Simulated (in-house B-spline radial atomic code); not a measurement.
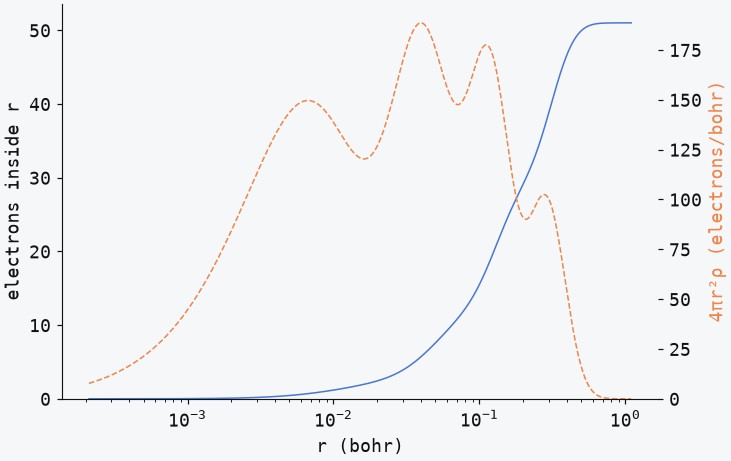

Am⁴⁴⁺ (Z = 95, 51 electrons); electrons: [Kr] 4d10 4f5 (high spin). Theory: scalar-relativistic (spin-free one-electron X2C) HSE06, spin-polarised, spherical density, exact exchange averaged over the configuration, Fermi nucleus, basis-set limit (computed with an in-house B-spline radial code). Radial functions and radii carry no picture-change correction.

The plot shows the number of electrons inside radius r (solid) and the radial density 4πr²ρ (dashed).

**What does the plot show?**

The count levels off at 51 electrons. Half of them lie within 0.164 bohr, 90 % within 0.385 bohr and 99 % within 0.547 bohr. The radial density has minima at 0.016, 0.071 and 0.21 bohr, where the count stands at 2.0, 10.9 and 29.9; these part the shells that the density resolves.

Timing: the calculation behind this took 1.6 s (wall time) on one thread (processor not recorded).
